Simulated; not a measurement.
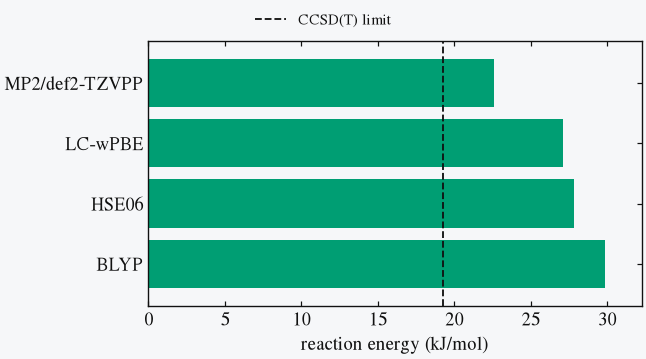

Electronic reaction energy of CHF₃O (OC(F)(F)F) + BH₂OF (OBF) → CHBF₄O (FBOC(F)(F)F) + H₂O (O) (SMILES in brackets) at several levels (functionals in def2-TZVPP unless a basis is named), isolated molecules at PBE0-D4 triple-zeta geometries, minima by their frequencies, no zero-point or thermal terms. The line is frozen-core CCSD(T) at the basis limit (MP2 extrapolated from triple and quadruple zeta, plus CCSD(T) less MP2 in a smaller set). The distance of MP2/def2-TZVPP to the limit includes basis error.

> What range do the values span, the line included?

From 19.3 kJ/mol (CCSD(T) limit) to 29.9 kJ/mol (BLYP).

> Give the values.

```
         level  kJ/mol  less CCSD(T) limit
MP2/def2-TZVPP    22.6                 3.3
       LC-wPBE    27.1                 7.8
         HSE06    27.9                 8.6
          BLYP    29.9                10.6
 CCSD(T) limit    19.3                 0.0
```

Note: one conformer of each flexible molecule.
